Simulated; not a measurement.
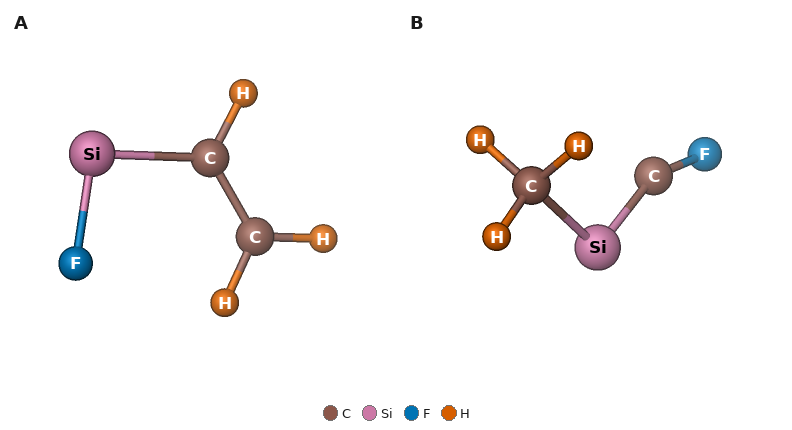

2 stationary structures of one formula. Geometries: PBE0-D4/def2-TZVP. Electronic energies: PBE-D4/def2-TZVPP, without zero-point energy. No frequency run is at hand to confirm each as a minimum. Each is one conformer, not always the lowest.

Rank them by energy, lowest first.

Answer. A is lowest (Cs); B lies 3.343 eV above it (Cs).

Run times: of two timed runs behind this (PBE-D4/def2-TZVPP; inputs of 7 atoms), the shorter took 1.7 s of wall time and the longer 1.9 s, on 2 threads of Arm Neoverse V2. The hosts were shared, and the program was a development build.
